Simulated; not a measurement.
# Gadolinium, hcp: r²SCAN0 after r²SCAN, part 2 of 2

How do the levels and moments change when part of the exchange is made exact, and what does it cost? The geometry was relaxed under r²SCAN beforehand and is kept. Exact exchange is dear, so the k-mesh is coarse, and r²SCAN is run on the same mesh for comparison.

Plane waves with PAW, scalar-relativistic. Earlier steps stand in the parts before.

### 3 r²SCAN0 on the coarse mesh

The run with r²SCAN0.

input.yaml reads:

```yaml
crystal:
  lattice:
    - [3.6395052081, 0.0, 0.0]
    - [-1.8197526041, 3.1519039674, 0.0]
    - [0.0, 0.0, 5.9110371054]
  atoms:
    - { symbol: Gd, position: [0.3333333333, 0.6666666667, 0.25], spin: 7.588 }
    - { symbol: Gd, position: [0.6666666667, 0.3333333333, 0.75], spin: 7.588 }
hamiltonian:
  xc: r2scan0
  pseudopotentials:
    kind: paw
    paw:
      Gd: "pseudopotentials/Gd.paw"
basis:
  ecutwfc: 500
  fft_grid_basis: typed
kpoints:
  mp_grid: { grid: [5, 5, 3], shift: [0, 0, 0] }
magnetization:
  spin_polarized: true
scf:
  occupations: { method: fermi_dirac, width: 0.1 }
```

The log of the run:

```text
Warning: RAYON_NUM_THREADS=4 ignored (pool sized by the plan → 4); use --threads N
Engine: dft, x86_64-unknown-linux-gnu
Pseudopotentials: kind: paw
Pseudopotential: Gd, paw, valence charge 18, recommended cutoff 500 eV (meta_gga), <dir>
Functional definition: r2SCAN0
  parameter a = 0.25
  parameter k0 = 0.174
  parameter k1 = 0.065
  parameter a1 = 4.9479
  exchange = (1 - a)*r2scan_x(k0 = k0, k1 = k1, a1 = a1) + a*exact_x
  correlation = r2scan_c
Crystal: 2 atoms, lattice volume = 67.808 Å³
Basis set: ecut = 500 eV, 1761 PW (Γ), exchange–correlation on 108×108×180 points (64 copies of the dense FFT grid, shifted against one another)
Bands: 31, of which v1, the nominal top of the filled ones, is band 18 counted from 1 (17 counted from 0)
Symmetry: 24 space group operations
Space group: P63/mmc (ITA 194), of the structure as read, at distance tolerance 4.1e-5 Å
Magnetic group: BNS 194.263 (UNI 1493), of the structure as read, at distance tolerance 4.1e-5 Å
k-points: 10 of 75
Non-local potential: Gd, projectors of the file, l = 0: 3, l = 1: 2, l = 2: 2, l = 3: 3
PAW form: soft (Blöchl's): semilocal exchange-correlation on the pseudo side does not see the compensation charge
PAW frozen core: Gd, regenerated for the run's functional, and the local potential with it (the file was generated under x = pbe(κ = 0.804, μ = 0.2195149727645171), c = pbe(β = 0.06672455060314922))
PAW one-centre angular grid: Gd, 2702 points (default); XC on 224 Gauss nodes
Initial density: superposition of atomic densities (chi_scale 0.1, normalization cell)
Starting moments: Σ|m| = 15.176 μB on 2 of 2 sites
Initial wavefunctions: pseudopotential atomic-orbital guess
Functional: x = r2scan, c = r2scan; τ floored in thin density (d = 2e-4 eV/Å³), warm-up for x = 0.75 r2scan + 0.25 exact, c = r2scan; τ floored in thin density (d = 2e-4 eV/Å³)
iter 1 solved again at ethr=6.59e-3 eV; its pass at ethr=1.00e-1 eV (dr2=2.37e0 eV) is discarded
SCF iter   1: F=—  HF=-18683.403809 eV  |F-HF|=—  |Δ(HF+E_count)|=         —  Δρ=2.78e-1 (↑2.14e-1 ↓2.78e-1)  dr2=2.45e0  dr2_τ=7.93e-1  dr2_m=3.75e1  M=16.708 μB ∫|m|=16.708 μB  β_m=1.00  ethr=6.59e-3  ⟨swp⟩=4.4  Hψ=2881  notcnv=0
preconditioner: auto → Kerker (q_TF=auto, 2.455 Å⁻¹)  [metal: Δε(μ)=0.030 eV  Ē_g=11.693 eV  σ=0.100 eV  W_gap=0.07  n_scr=22 (ndim 8)  ℏωp=25.5 eV  f_vac=0.000  D(μ)=3.04/eV (n_scr^D=22)]
spin=Collinear: Kerker preconditioning applied to the charge; magnetization (m = ρ↑ − ρ↓) channel mixes plain (no charge-response kernel on spin).
SCF iter   2: F=—  HF=-18673.437497 eV  |F-HF|=—  |Δ(HF+E_count)|=    9.97e0  Δρ=4.14e-2 (↑1.54e-2 ↓4.14e-2)  dr2=8.11e-1  dr2_τ=1.19e-1  dr2_m=4.28e-1  M=15.994 μB ∫|m|=15.994 μB  β_m=0.30  ethr=6.59e-3  ⟨swp⟩=4.0  Hψ=1788  notcnv=0  defer=1
SCF iter   3: F=—  HF=-18681.876499 eV  |F-HF|=—  |Δ(HF+E_count)|=    8.44e0  Δρ=2.25e-2 (↑1.54e-2 ↓2.25e-2)  dr2=1.51e-1  dr2_τ=8.78e-3  dr2_m=2.01e-1  M=15.915 μB ∫|m|=15.915 μB  β_m=0.30  ethr=2.25e-3  ⟨swp⟩=3.2  Hψ=1442  notcnv=0
SCF iter   4: F=—  HF=-18687.134410 eV  |F-HF|=—  |Δ(HF+E_count)|=    5.26e0  Δρ=1.78e-2 (↑1.78e-2 ↓1.73e-2)  dr2=2.43e-2  dr2_τ=5.27e-3  dr2_m=1.84e-1  M=15.903 μB ∫|m|=15.903 μB  β_m=1.00  ethr=4.20e-4  ⟨swp⟩=4.2  Hψ=2022  notcnv=0  defer=1
SCF iter   5: F=—  HF=-18689.301053 eV  |F-HF|=—  |Δ(HF+E_count)|=    2.17e0  Δρ=9.45e-3 (↑9.45e-3 ↓3.55e-3)  dr2=6.77e-2  dr2_τ=1.15e-3  dr2_m=1.01e-2  M=15.734 μB ∫|m|=15.734 μB  β_m=0.30  ethr=6.74e-5  ⟨swp⟩=4.2  Hψ=2082  notcnv=0
SCF iter   6: F=—  HF=-18690.804833 eV  |F-HF|=—  |Δ(HF+E_count)|=    1.50e0  Δρ=4.55e-3 (↑4.55e-3 ↓3.06e-3)  dr2=1.46e-2  dr2_τ=1.57e-3  dr2_m=4.62e-3  M=15.733 μB ∫|m|=15.733 μB  β_m=0.30  ethr=6.74e-5  ⟨swp⟩=3.5  Hψ=1696  notcnv=0
Mixer restart at iter 6: flushing history
spin-set hold released at iteration 6 (site moments contracting): the magnetisation degrees of freedom join the quasi-Newton model from the next iteration; the mixer history was flushed
SCF iter   7: F=—  HF=-18691.604015 eV  |F-HF|=—  |Δ(HF+E_count)|=   7.99e-1  Δρ=3.22e-3 (↑2.67e-3 ↓3.22e-3)  dr2=9.02e-3  dr2_τ=9.98e-4  dr2_m=2.64e-3  M=15.731 μB ∫|m|=15.733 μB  β_m=0.65  ethr=4.07e-5  ⟨swp⟩=3.6  Hψ=1586  notcnv=0
iter 8 solved again at ethr=1.42e-6 eV; its pass at ethr=2.50e-5 eV (dr2=5.10e-4 eV) is discarded
[... 10 lines left out ...]
SCF 1 converged in 17 iterations: F = -18692.491749 eV  dr2 = 2.17e-10
Initial density: handed on by an earlier stage of this run
Starting moments: Σ|m| = 15.176 μB on 2 of 2 sites; this step starts from the density that it was given
Initial wavefunctions: those handed on with the density
Functional: x = 0.75 r2scan + 0.25 exact, c = r2scan; τ floored in thin density (d = 2e-4 eV/Å³)
Frozen-core exchange: fock
[... 2 lines left out ...]
eigensolver tolerance schedule calibrated: the retry pair's looser diagonalisation under-reported the residual by θ = 0.48 (0.13/decade); ethr = c·dr2/N_el runs at the constant in force after the calibration composes with the one it found (an armed cap, an earlier calibration), c = 6.1e-2
preconditioner: auto → Kerker (q_TF=auto, 2.455 Å⁻¹)  [metal: Δε(μ)=0.047 eV  Ē_g=11.249 eV  σ=0.100 eV  W_gap=0.12  n_scr=22 (ndim 8)  ℏωp=20.2 eV  f_vac=0.000  D(μ)=1.16/eV (n_scr^D=2)]
spin=Collinear: Kerker preconditioning applied to the charge; magnetization (m = ρ↑ − ρ↓) channel mixes plain (no charge-response kernel on spin).
[... 6 lines left out ...]
SCF 2 converged in 7 iterations: F = -18688.463720 eV  dr2 = 2.13e-8
hybrid outer 1: dexx = +2.534e-2 eV, tail = 3.73e-2 eV
Frozen-core exchange: fock
[... 1 line left out ...]
preconditioner: auto → Kerker (q_TF=auto, 2.455 Å⁻¹)  [metal: Δε(μ)=0.204 eV  Ē_g=11.205 eV  σ=0.100 eV  W_gap=0.41  n_scr=22 (ndim 8)  ℏωp=20.2 eV  f_vac=0.000  D(μ)=1.02/eV (n_scr^D=2)]
spin=Collinear: Kerker preconditioning applied to the charge; magnetization (m = ρ↑ − ρ↓) channel mixes plain (no charge-response kernel on spin).
[... 6 lines left out ...]
SCF 3 stopped early in 7 iterations: F = -18688.504258 eV  dr2 = 1.72e-4
hybrid outer 2: dexx = +2.429e-2 eV, tail = 7.01e-1 eV, Δε = 6.41e-1 eV (about 1.21e-1 eV left of the loop's levels)
Frozen-core exchange: fock
[... 1 line left out ...]
preconditioner: auto → none  [insulator: Δε(μ)=0.442 eV  Ē_g=11.248 eV  σ=0.100 eV  W_gap=0.74  n_scr=22 (ndim 8)  ℏωp=20.2 eV  f_vac=0.000  D(μ)=0.45/eV (n_scr^D=2)]
[... 11 lines left out ...]
SCF 4 converged in 11 iterations: F = -18688.504415 eV  dr2 = 1.89e-9
hybrid outer 3: dexx = +1.584e-4 eV, tail = 7.66e-3 eV, Δε = 7.20e-2 eV (about 4.55e-3 eV left of the loop's levels)
Frozen-core exchange: fock
[... 1 line left out ...]
preconditioner: auto → none  [insulator: Δε(μ)=0.450 eV  Ē_g=11.248 eV  σ=0.100 eV  W_gap=0.75  n_scr=22 (ndim 8)  ℏωp=20.2 eV  f_vac=0.000  D(μ)=0.46/eV (n_scr^D=2)]
[... 1 line left out ...]
SCF 5 converged in 2 iterations: F = -18688.504413 eV  dr2 = 2.53e-9
hybrid outer 4: dexx = +2.696e-8 eV, tail = 1.03e-8 eV, Δε = 2.57e-4 eV (about 1.22e-4 eV left of the loop's levels)
Frozen-core exchange: fock
[... 2 lines left out ...]
preconditioner: auto → none  [insulator: Δε(μ)=0.424 eV  Ē_g=11.248 eV  σ=0.100 eV  W_gap=0.72  n_scr=22 (ndim 8)  ℏωp=20.2 eV  f_vac=0.000  D(μ)=0.46/eV (n_scr^D=2)]
[... 7 lines left out ...]
SCF 6 converged in 6 iterations: F = -18688.504412 eV  dr2 = 8.89e-8
hybrid outer 1: dexx = +2.401e-4 eV, tail = 3.81e-7 eV
Frozen-core exchange: fock
[... 1 line left out ...]
preconditioner: auto → none  [insulator: Δε(μ)=0.449 eV  Ē_g=11.248 eV  σ=0.100 eV  W_gap=0.75  n_scr=22 (ndim 8)  ℏωp=20.2 eV  f_vac=0.000  D(μ)=0.46/eV (n_scr^D=2)]
[... 1 line left out ...]
SCF 7 converged in 2 iterations: F = -18688.504413 eV  dr2 = 4.25e-8
hybrid outer 2: dexx = +6.397e-8 eV, tail = 9.45e-8 eV, Δε = 6.18e-4 eV (about 4.47e-4 eV left of the loop's levels)
exact exchange: an outer loop of this run ended on a state whose frontier levels can be filled otherwise, and a further loop was made from that state with electrons moved between them. It converged no lower than the two loops' stops tell apart, in 8 SCF iterations, so its state is not used
Frozen-core exchange: fock
[... 2 lines left out ...]
preconditioner: auto → none  [insulator: Δε(μ)=0.338 eV  Ē_g=11.248 eV  σ=0.100 eV  W_gap=0.54  n_scr=22 (ndim 8)  ℏωp=20.2 eV  f_vac=0.000  D(μ)=0.41/eV (n_scr^D=0)]
[... 5 lines left out ...]
SCF iter   6: F=—  HF=-18688.504210 eV  |F-HF|=—  |Δ(HF+E_count)|=   1.08e-5  Δρ=1.83e-5 (↑1.75e-5 ↓1.83e-5)  dr2=4.00e-5  dr2_τ=9.18e-10  dr2_m=1.88e-7  M=15.835 μB ∫|m|=15.957 μB  β_m=0.88  ethr=6.32e-10  ⟨swp⟩=5.1  Hψ=2253  notcnv=0
SCF iter   7: F=—  HF=-18688.504313 eV  |F-HF|=—  |Δ(HF+E_count)|=   1.03e-4  Δρ=1.54e-4 (↑1.54e-4 ↓2.23e-5)  dr2=4.02e-5  dr2_τ=1.73e-7  dr2_m=4.74e-6  M=15.835 μB ∫|m|=15.959 μB  β_m=0.88  ethr=1.16e-10  ⟨swp⟩=6.0  Hψ=2350  notcnv=0  defer=1
SCF iter   8: F=—  HF=-18688.504324 eV  |F-HF|=—  |Δ(HF+E_count)|=   1.15e-5  Δρ=8.50e-6 (↑8.50e-6 ↓7.43e-6)  dr2=2.43e-5  dr2_τ=2.15e-9  dr2_m=2.89e-8  M=15.835 μB ∫|m|=15.960 μB  β_m=0.78  ethr=1.16e-10  ⟨swp⟩=5.8  Hψ=2515  notcnv=0
Mixer restart at iter 8: flushing history
SCF iter   9: F=—  HF=-18688.504382 eV  |F-HF|=—  |Δ(HF+E_count)|=   5.81e-5  Δρ=2.07e-5 (↑1.54e-5 ↓2.07e-5)  dr2=3.64e-6  dr2_τ=2.30e-9  dr2_m=1.32e-7  M=15.836 μB ∫|m|=15.961 μB  β_m=0.78  ethr=1.12e-10  ⟨swp⟩=5.5  Hψ=2017  notcnv=0  defer=1
SCF iter  10: F=-18688.504391 eV  HF=-18688.504390 eV  |F-HF|=1.07e-6  |Δ(HF+E_count)|=   7.61e-6  Δρ=2.10e-5 (↑2.10e-5 ↓1.79e-5)  dr2=9.62e-7  dr2_τ=1.88e-9  dr2_m=2.16e-7  M=15.836 μB ∫|m|=15.962 μB  ethr=1.12e-10  ⟨swp⟩=5.5  Hψ=1949  notcnv=0  defer=1
SCF 8 stopped early in 10 iterations: F = -18688.504391 eV  dr2 = 9.62e-7
hybrid outer 1: dexx = +5.372e-3 eV, tail = 1.05e-5 eV
Frozen-core exchange: fock
SCF iter   1: F=—  HF=-18688.504408 eV  |F-HF|=—  |Δ(HF+E_count)|=         —  Δρ=6.93e-6 (↑5.49e-6 ↓6.93e-6)  dr2=6.66e-7  dr2_τ=1.44e-10  dr2_m=2.22e-8  M=15.836 μB ∫|m|=15.963 μB  β_m=0.30  ethr=9.46e-8  ⟨swp⟩=3.8  Hψ=1306  notcnv=0
preconditioner: auto → none  [insulator: Δε(μ)=0.452 eV  Ē_g=11.247 eV  σ=0.100 eV  W_gap=0.75  n_scr=22 (ndim 8)  ℏωp=20.2 eV  f_vac=0.000  D(μ)=0.46/eV (n_scr^D=2)]
SCF iter   2: F=—  HF=-18688.504410 eV  |F-HF|=—  |Δ(HF+E_count)|=   2.13e-6  Δρ=1.24e-5 (↑1.24e-5 ↓1.11e-5)  dr2=2.01e-7  dr2_τ=5.17e-10  dr2_m=8.37e-8  M=15.836 μB ∫|m|=15.963 μB  β_m=0.48  ethr=2.38e-11  ⟨swp⟩=5.6  Hψ=2375  notcnv=0
SCF iter   3: F=—  HF=-18688.504411 eV  |F-HF|=—  |Δ(HF+E_count)|=   1.56e-6  Δρ=1.32e-5 (↑1.32e-5 ↓1.02e-5)  dr2=4.63e-8  dr2_τ=5.50e-10  dr2_m=8.29e-8  M=15.836 μB ∫|m|=15.964 μB  β_m=0.74  ethr=1.82e-11  ⟨swp⟩=6.0  Hψ=2098  notcnv=0
SCF iter   4: F=-18688.504413 eV  HF=-18688.504413 eV  |F-HF|=3.85e-8  |Δ(HF+E_count)|=   1.32e-6  Δρ=3.78e-6 (↑3.13e-6 ↓3.78e-6)  dr2=1.06e-8  dr2_τ=7.44e-11  dr2_m=7.01e-9  M=15.836 μB ∫|m|=15.964 μB  ethr=1.82e-11  ⟨swp⟩=5.8  Hψ=2361  notcnv=0  defer=1
SCF 9 converged in 4 iterations: F = -18688.504413 eV  dr2 = 1.06e-8
hybrid outer 2: dexx = +1.079e-5 eV, tail = 1.12e-7 eV, Δε = 4.39e-3 eV (about 5.94e-4 eV left of the loop's levels)
exact exchange: an outer loop of this run ended on a state whose frontier levels can be filled otherwise, and a further loop was made from that state with electrons moved between them. It converged no lower than the two loops' stops tell apart, in 14 SCF iterations, so its state is not used
this state was not tested for a lower state beside it, because the functional holds exact exchange (a hybrid, or Hartree-Fock), whose exchange loop this test does not read (fock_operator); the stability check (scf.self_checks: high) cannot read this state: a pseudopotential is PAW: the check reads norm-conserving sets alone
hybrid SCF converged: 4 outer / 27 inner (+17 warm-up), last move |dexx| = 2.70e-8 eV, tail = 1.03e-8 eV
Magnetization: 15.8358 μB (25.9179 up, 10.0821 down)
Absolute magnetization: 15.9648 μB (∫|ρ↑−ρ↓|, with the PAW one-centre terms)
Spin contamination: 0.0993 ħ² per cell (⟨S²⟩ above its minimum at these occupations)
Per-site moments (μB) at R_I (Å): [(7.5765386331992985, 1.4958698477909105), (7.5765386331993, 1.4958698477909105)]
Free energy (F): -18688.504413 eV
Frozen-core exchange: fock
Harris-Foulkes:  -18688.504413 eV  (|F-HF|=1.29e-9)
Internal energy: -18688.487596 eV  (E = F + TS)
E sigma→0 (E₀):  -18688.496004 eV
Entropy (-TS):   -0.016817 eV (-8.408 meV/atom)
Fermi energy:    12.266976 eV
--- Per-component energies (eV) ---
  E_band       = -191.803897
  E_kinetic    = 799.644605
  E_local      = -4273.822122  (includes V_loc(G=0)·N_el)
  E_nonlocal   = 569.421868
  E_hartree    = 1758.386888
  E_xc         = -347.405281
  E_vxc        = -428.085386  (∫ρ·V_xc dr)
  E_exx        = -130.803555  (= α·E_x^exact, valence–valence)
  E_paw        = -12902.176754  (= ΣΔE_a)
  E_vpaw       = -134.499299  (= ΣTr[D̂ρ^β])
  E_aug_tail   = 0.000000  (compensation charges beyond the density's cutoff)
  E_vtau       = 20.367778  (kinetic-family band-sum trace: ∫τ·v_τ [+ j·A + Jᵃ·Aᵃ] dr)
  E_ewald      = -4163.258160
  E_core_change = 1.524915  (= ΣΔE_core)
  E_smearing   = -0.016817  (= −TS)
  E_closure    = -0.000000  (closes the sum)
  Σ components = -18688.504413   (vs F -18688.504413, Δ=0.00e0)
--- Band table (eV; the first three rows and the last of 20) ---
  k-point 0 ↑: bands = ["-38.2977", "-38.2269", "-14.3784", "-13.6972", "-13.6972", "-13.6038", "-13.5994", "-13.5994", "2.9683", "2.9703", "2.9824", "3.0370", "3.0370", "3.0406", "3.0406", "3.0470", "3.0531", "3.0531", "3.0910", "3.0910", "3.1124", "3.1166", "5.1901", "8.2861", "11.8129", "13.9352", "13.9352", "14.0229", "14.5952"]
  k-point 1 ↑: bands = ["-38.2803", "-38.2446", "-14.1940", "-13.8106", "-13.6739", "-13.6739", "-13.6242", "-13.6242", "2.9555", "2.9694", "3.0051", "3.0163", "3.0163", "3.0291", "3.0291", "3.0364", "3.0789", "3.0789", "3.0998", "3.0998", "3.1135", "3.1156", "6.0177", "7.7240", "11.5094", "13.0517", "13.7395", "13.7395", "14.1131"]
  k-point 2 ↑: bands = ["-38.2767", "-38.2175", "-14.2806", "-13.8983", "-13.8037", "-13.7562", "-13.6402", "-13.6284", "2.9775", "2.9996", "3.0060", "3.0258", "3.0282", "3.0338", "3.0490", "3.0574", "3.0612", "3.0650", "3.0713", "3.0717", "3.0838", "3.1040", "6.1803", "9.0945", "11.0291", "12.4985", "13.8183", "14.3280", "14.7206"]
  k-point 9 ↓: bands = ["-34.2288", "-34.2204", "-11.3075", "-11.2337", "-11.0180", "-10.9009", "-10.7787", "-10.7109", "10.7854", "10.9559", "13.4067", "13.5700", "14.3937", "14.7602", "15.7910", "16.5386", "16.9987", "17.0147", "17.0804", "17.1884", "17.3148", "17.3754", "17.4063", "17.4528", "17.4618", "17.4650", "17.4772", "17.4962", "17.6947"]
  guard bands above this table: 2 of the run's 31 bands, where the rule asks 3: the bands that hold charge and the lowest empty level above them stay in the table. The solve was not asked for them (output.publish_guard_bands: true or output.eigenvalues: true publishes all)
```

Wall time 36 s (4 threads of an x86-64 CPU, shared host); peak memory 1.3 GiB.

### 4 The functionals compared

```
functional               gap on the mesh  Fermi energy (eV)                         magnetic state  SCF cycles  exchange loops  CPU time
    r²SCAN  none (levels filled in part)             12.086  ferromagnetic, up to 7.56 μB per atom          15               -     6.3 s
   r²SCAN0  none (levels filled in part)             12.267  ferromagnetic, up to 7.58 μB per atom          44               4   2.1 min
```

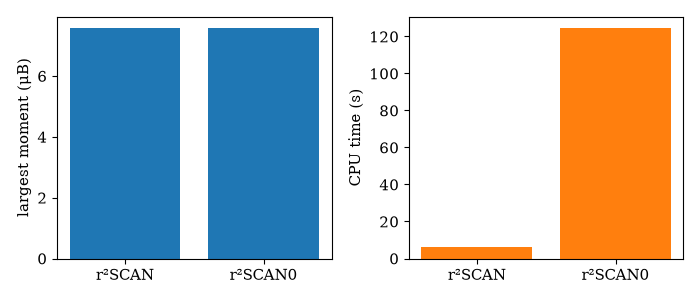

Largest moment and CPU time by functional.

### 5 Summary of results

This closing draws on all 2 parts.

| quantity | value |
| --- | --- |
| r²SCAN: gap | none (levels filled in part) |
| r²SCAN: magnetic state | ferromagnetic, up to 7.56 μB per atom |
| r²SCAN0: gap | none (levels filled in part) |
| r²SCAN0: magnetic state | ferromagnetic, up to 7.58 μB per atom |
| r²SCAN0: SCF cycles, exchange loops | 44, 4 |
| r²SCAN0: CPU time over that of r²SCAN | 20 |

In words: Both r²SCAN and r²SCAN0 leave levels filled in part. The largest moment goes from 7.56 to 7.58 μB. r²SCAN0 cost 20 times the CPU time of r²SCAN. The exchange operator of r²SCAN0 was renewed in 4 outer loops. The total energies in the logs cannot be compared from one functional to another. With an open f shell the SCF can settle in more than one state, and the one found may not be the lowest.
